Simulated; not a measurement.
# The band structure of Sc₂CCl₂ MXene monolayer

Sc₂CCl₂ MXene monolayer, with a = 3.413 Å in the plane. The plot shows bands taken from a PBE calculation by the program (a plane-wave cutoff of 420 eV and 18 × 18 × 1 k-points). Zero is the top of the valence band.

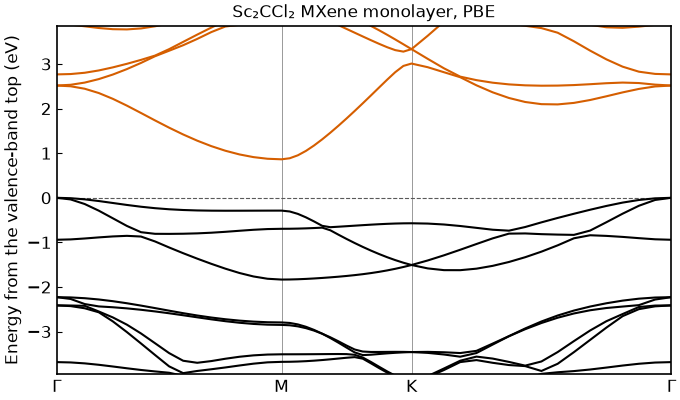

## Questions

1. Where on the path is the highest filled state?
2. Where does the lowest empty state lie?
3. Is the gap on this path direct, and how large is it?

## Answers

1. At Γ.
2. At M.
3. Indirect, 0.86 eV; the smallest vertical gap is 1.15 eV.

PBE as a rule gives too small a gap, so the measured one is probably larger.

Run time: 22 s on 2 threads of Arm Neoverse V2, shared host (SCF, bands and DOS, PBE-D3(BJ), Sc2CCl2, 5 atoms, k-mesh 18×18×1, cutoff 420 eV).
